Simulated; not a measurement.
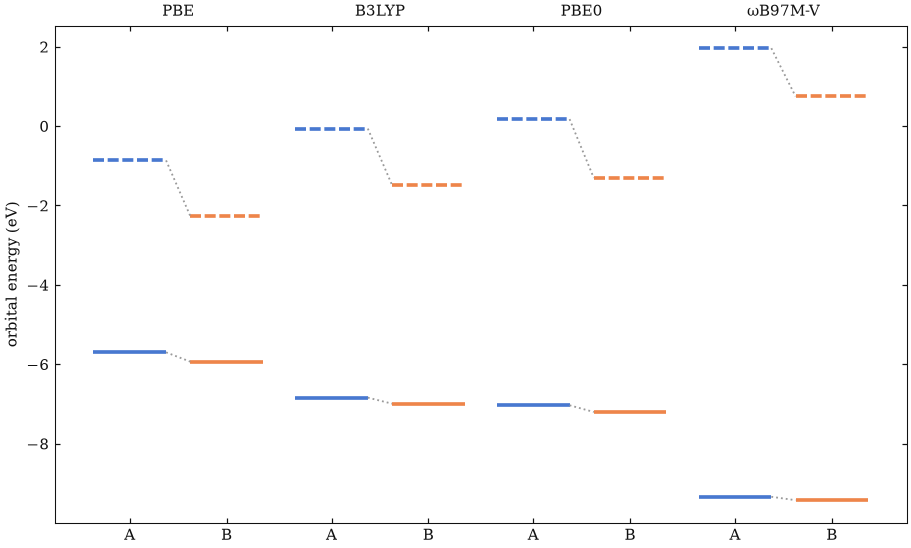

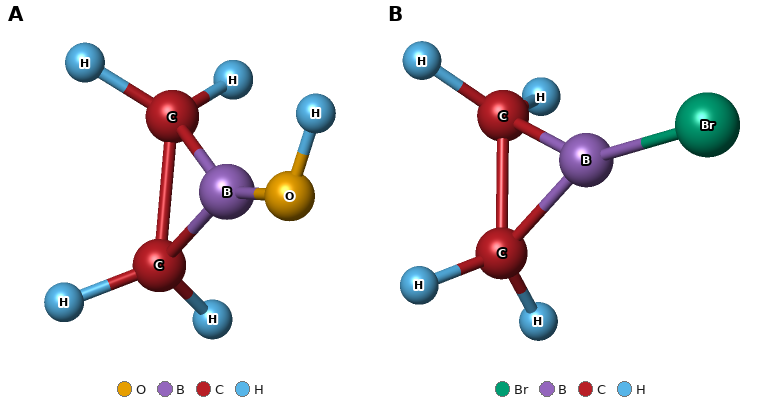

One change: A, C₂H₅BO (SMILES OB1CC1), becomes B, C₂H₄BBr (SMILES BrB1CC1). OH on B is replaced by Br. HOMO (solid) and LUMO (dashed) computed in def2-TZVPP at PBE0-D4/def2-TZVP geometries, both minima by their frequencies, gas phase. Empty levels above zero depend strongly on the basis.

What does the change do to HOMO and LUMO?

Answer. PBE: the HOMO falls by 0.23 eV, the LUMO falls by 1.40 eV, and the separation goes from 4.84 to 3.67 eV. B3LYP: the HOMO falls by 0.15 eV, the LUMO falls by 1.42 eV, and the separation goes from 6.78 to 5.51 eV. PBE0: the HOMO falls by 0.17 eV, the LUMO falls by 1.48 eV, and the separation goes from 7.21 to 5.90 eV. ωB97M-V: the HOMO falls by 0.09 eV, the LUMO falls by 1.21 eV, and the separation goes from 11.30 to 10.18 eV.

Do the functionals agree on the effect?

Answer. They agree on the direction for both levels; the HOMO shift lies between −0.23 and −0.09 eV and the LUMO shift between −1.48 and −1.21 eV, while the separations themselves differ by up to 6.5 eV between functionals.
